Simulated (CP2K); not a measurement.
# P2H4 (diphosphine) at HF/3-21G

What is the vertical ionisation energy of P2H4 (diphosphine) at HF/3-21G? 

The calculation is run with CP2K 2026.2.

6 further runs of the same task are left out: 5 that didn't finish, 1 set aside as unsound or not needed.

### Step 1. The system as given

P2H4: 6 atoms, total charge 0, spin state singlet. SMILES: `PP`. The shape is that of a PBE0-D4/def2-TZVP optimisation. This is one conformer, not always the lowest.

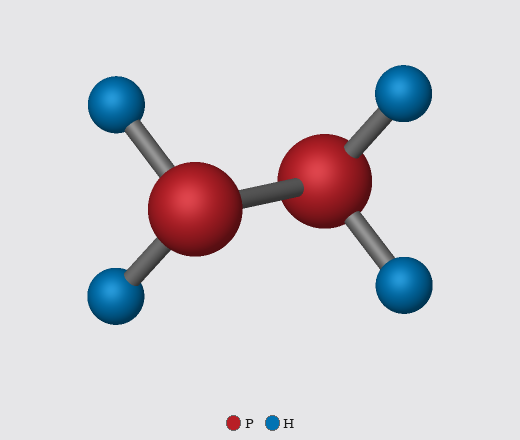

Viewed from a chosen angle; phosphorus red, hydrogen blue.

### Step 2. A single-point energy at HF/3-21G

Input file job.inp:

```
&GLOBAL
  PROJECT_NAME job
  RUN_TYPE ENERGY
  PRINT_LEVEL MEDIUM
&END GLOBAL

&FORCE_EVAL
  METHOD Quickstep
  &DFT
    BASIS_SET_FILE_NAME ./3_21g.basis
    POTENTIAL_FILE_NAME POTENTIAL
    &QS
      METHOD GAPW
      EPS_DEFAULT 1.0E-10
    &END QS
    &MGRID
      CUTOFF 280
      REL_CUTOFF 50
      NGRIDS 4
    &END MGRID
    &POISSON
      PERIODIC NONE
      POISSON_SOLVER MULTIPOLE
    &END POISSON
    &SCF
      SCF_GUESS ATOMIC
      EPS_SCF 1.0E-07
      MAX_SCF 150
      ADDED_MOS 3
      &DIAGONALIZATION
        ALGORITHM STANDARD
      &END DIAGONALIZATION
      &MIXING
        METHOD DIRECT_P_MIXING
        ALPHA 0.4
      &END MIXING
    &END SCF
    &XC
      &XC_FUNCTIONAL NONE
      &END XC_FUNCTIONAL
      &HF
        FRACTION 1
        &SCREENING
          EPS_SCHWARZ 1.0E-10
        &END SCREENING
        &MEMORY
          MAX_MEMORY 1050
        &END MEMORY
      &END HF
    &END XC
    &PRINT
      &MOMENTS
        PERIODIC F
        REFERENCE COM
        MAX_MOMENT 1
      &END MOMENTS
      &MO ON
        ENERGIES T
        OCCUPATION_NUMBERS T
        NDIGITS 6
        &EACH
          QS_SCF 0
        &END EACH
        ADD_LAST NUMERIC
      &END MO
      &LOWDIN ON
      &END LOWDIN
      &HIRSHFELD OFF
      &END HIRSHFELD
      &MO_MOLDEN ON
        NDIGITS 8
      &END MO_MOLDEN
    &END PRINT
  &END DFT
  &SUBSYS
    &CELL
      ABC 8.1 10 9.2
      PERIODIC NONE
    &END CELL
    &COORD
      P      0.365100    -1.048800    -0.082300
      P     -0.365200     1.049100     0.078100
      H     -0.497000    -1.521600     0.945000
      H     -0.572100    -1.392900    -1.094900
      H      0.502800     1.524600    -0.942900
      H      0.566400     1.389600     1.097000
    &END COORD
    &TOPOLOGY
      &CENTER_COORDINATES
      &END CENTER_COORDINATES
    &END TOPOLOGY
    &KIND P
      BASIS_SET 3-21G
      POTENTIAL ALL
      LEBEDEV_GRID 194
      RADIAL_GRID 100
    &END KIND
    &KIND H
      BASIS_SET 3-21G
      POTENTIAL ALL
      LEBEDEV_GRID 194
      RADIAL_GRID 100
    &END KIND
  &END SUBSYS
&END FORCE_EVAL
```

Run with:

```console
$ OMP_NUM_THREADS=1 cp2k.psmp -i job.inp > job.out 2>&1
```

The program printed (excerpt; [...] marks lines left out):

```text
CP2K| version string:                                       CP2K version 2026.2
[...]
 GLOBAL| Method name                                                        CP2K
[...]
 GLOBAL| Run type                                                         ENERGY
[...]
 DFT| Spin restricted Kohn-Sham (RKS) calculation                            RKS
 DFT| Multiplicity                                                             1
[...]
 DFT| Charge                                                                   0
[...]
 QS| Method:                                                                GAPW
[...]
 QS| Density cutoff [a.u.]:                                                140.0
[...]
 QS| Relative density cutoff [a.u.]:                                        25.0
[...]
                             - Atoms:                                          6
[...]
                             - Spherical basis functions:                     34
[...]
 Number of electrons:                                                         34
[...]
     1 P_Mix/Diag. 0.40E+00    0.4     0.28002588      -680.4318073125 -6.80E+02
[...]
    13 DIIS/Diag.  0.54E-07    0.2     0.00000004      -680.2711514698  1.14E-13
  *** SCF run converged in    13 steps ***
[...]
  Overlap energy of the core charge distribution:               0.00000032606270
  Self energy of the core charge distribution:               -300.85737559883847
  Core Hamiltonian energy:                                   -382.04472791495840
  Hartree energy:                                              82.62204193032777
  Exchange-correlation energy:                                  0.00000000000000
  Hartree-Fock Exchange energy:                               -46.56680790058553
[...]
                     Mulliken Population Analysis
 #  Atom  Element  Kind  Atomic population                           Net charge
       1     P        1         14.985812                              0.014188
       2     P        1         14.985795                              0.014205
       3     H        2          1.007201                             -0.007201
       4     H        2          1.006989                             -0.006989
       5     H        2          1.007102                             -0.007102
       6     H        2          1.007101                             -0.007101
 # Total charge                             34.000000                 -0.000000
[...]
  Dipole moment [Debye]
    X=  0.2722167E-03 Y= -0.2494489E-03 Z=  0.5334534E-02  Total=      0.0053473
 ENERGY| Total FORCE_EVAL ( QS ) energy [hartree]           -680.271151469756774
[...]
```

It took 3.3 s on 1 thread of Arm Neoverse V1, shared host; peak memory 0.42 GiB.

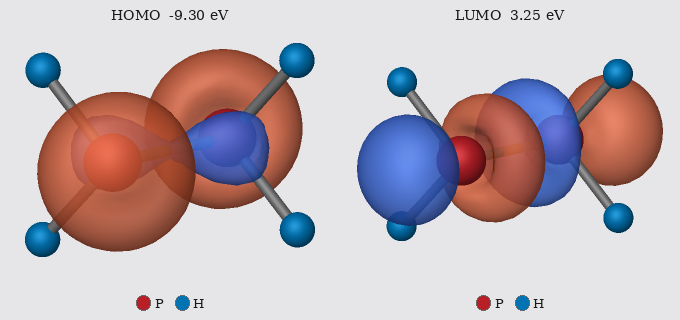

Frontier orbitals of this run, surfaces at ±0.2 Å^-3/2.

### Step 3. The doublet cation

Input file run.inp:

```
&GLOBAL
 PROJECT_NAME run
 RUN_TYPE ENERGY
 PRINT_LEVEL MEDIUM
&END GLOBAL
&FORCE_EVAL
 METHOD QUICKSTEP
 &DFT
  BASIS_SET_FILE_NAME ./3_21g.basis
  POTENTIAL_FILE_NAME POTENTIAL
  CHARGE 1
  MULTIPLICITY 2
  LSD T
  &QS
   METHOD GAPW
   EPS_DEFAULT 1.0E-10
  &END QS
  # real-space grids
  &MGRID
   CUTOFF 280
   REL_CUTOFF 50
   NGRIDS 4
  &END MGRID
  # cluster boundary conditions
  &POISSON
   PERIODIC NONE
   POISSON_SOLVER MULTIPOLE
  &END POISSON
  &SCF
   SCF_GUESS ATOMIC
   EPS_SCF 1.0E-06
   MAX_SCF 40
   &OT ON
    MINIMIZER CG
    PRECONDITIONER FULL_SINGLE_INVERSE
    LINESEARCH 3PNT
   &END OT
   &OUTER_SCF
    EPS_SCF 1.0E-06
    MAX_SCF 10
   &END OUTER_SCF
  &END SCF
  # functional
  &XC
   &XC_FUNCTIONAL NONE
   &END XC_FUNCTIONAL
   &HF
    FRACTION 1
    &SCREENING
     EPS_SCHWARZ 1.0E-10
     SCREEN_ON_INITIAL_P F
    &END SCREENING
    &INTERACTION_POTENTIAL
     POTENTIAL_TYPE COULOMB
    &END INTERACTION_POTENTIAL
    &MEMORY
     MAX_MEMORY 1050
    &END MEMORY
   &END HF
  &END XC
  &PRINT
   &MOMENTS
    PERIODIC F
    REFERENCE COM
    MAX_MOMENT 1
   &END MOMENTS
   &MO_CUBES
    NLUMO 5
    NHOMO -1
    WRITE_CUBE F
   &END MO_CUBES
   &LOWDIN ON
   &END LOWDIN
   &HIRSHFELD OFF
   &END HIRSHFELD
   &MO_MOLDEN ON
    NDIGITS 8
    NLUMO 5
   &END MO_MOLDEN
  &END PRINT
 &END DFT
 # atoms, cell and kinds
 &SUBSYS
  # vacuum box
  &CELL
   ABC [angstrom] 8.1 10 9.2
   PERIODIC NONE
  &END CELL
  &COORD
   P      4.417950     3.949700     4.516650
   P      3.687650     6.047600     4.677050
   H      3.555850     3.476900     5.543950
   H      3.480750     3.605600     3.504050
   H      4.555650     6.523100     3.656050
   H      4.619250     6.388100     5.695950
  &END COORD
  &KIND P
   BASIS_SET 3-21G
   POTENTIAL ALL
   LEBEDEV_GRID 194
   RADIAL_GRID 100
  &END KIND
  &KIND H
   BASIS_SET 3-21G
   POTENTIAL ALL
   LEBEDEV_GRID 194
   RADIAL_GRID 100
  &END KIND
 &END SUBSYS
&END FORCE_EVAL
```

Run with:

```console
$ OMP_NUM_THREADS=1 cp2k.psmp run.inp > run.out
```

The program printed (excerpt; [...] marks lines left out):

```text
CP2K| version string:                                       CP2K version 2026.2
[...]
 GLOBAL| Method name                                                        CP2K
[...]
 GLOBAL| Run type                                                         ENERGY
[...]
 DFT| Spin unrestricted (spin-polarized) Kohn-Sham calculation               UKS
 DFT| Multiplicity                                                             2
[...]
 DFT| Charge                                                                   1
[...]
 QS| Method:                                                                GAPW
[...]
 QS| Density cutoff [a.u.]:                                                140.0
[...]
 QS| Relative density cutoff [a.u.]:                                        25.0
[...]
                             - Atoms:                                          6
[...]
                             - Spherical basis functions:                     34
[...]
 Number of electrons:                                                         17
[...]
     1 OT CG       0.64E-01    0.5     0.84844602      -625.3738738640 -6.25E+02
[...]
     7 OT CG       0.57E-02    0.3     0.00000070      -679.9589563241 -6.03E-12
  *** SCF run converged in     7 steps ***
[...]
  Overlap energy of the core charge distribution:               0.00000032606270
  Self energy of the core charge distribution:               -300.85737559883847
  Core Hamiltonian energy:                                   -382.32764233910842
  Hartree energy:                                              82.94527793658723
  Exchange-correlation energy:                                  0.00000000000000
  Hartree-Fock Exchange energy:                               -46.28025966546380
[...]
  Dipole moment [Debye]
    X= -0.2250938E-03 Y=  0.2070020E-03 Z=  0.4667910E-02  Total=      0.0046779
[...]
 HOMO - LUMO gap [eV] :    9.592577
 ENERGY| Total FORCE_EVAL ( QS ) energy [hartree]           -679.958956324092469
[...]
```

Wall time 2.6 min (1 thread of Arm Neoverse V1, shared host); peak memory 0.44 GiB.

### Step 4. Outcome

At HF/3-21G:

| quantity | value |
| --- | --- |
| singlet P2H4: total energy | -680.27115 Eh |
| singlet P2H4: dipole moment | 0.01 D |
| singlet P2H4: HOMO energy | -9.30 eV |
| singlet P2H4: LUMO energy | 3.25 eV |
| singlet P2H4: HOMO–LUMO gap | 12.55 eV |
| doublet cation: total energy | -679.95896 Eh |
| doublet cation: HOMO energy (highest over α and β) | -17.27 eV |
| doublet cation: LUMO energy (lowest over α and β) | -7.68 eV |
| doublet cation: ⟨S²⟩ | 0.805 |
| vertical ionisation energy (to the doublet cation) | 8.495 eV |

What this shows: Removing an electron at fixed nuclei costs 8.50 eV (196 kcal/mol). The negative HOMO energy of the first species, 9.30 eV, lies 0.81 eV above that difference.
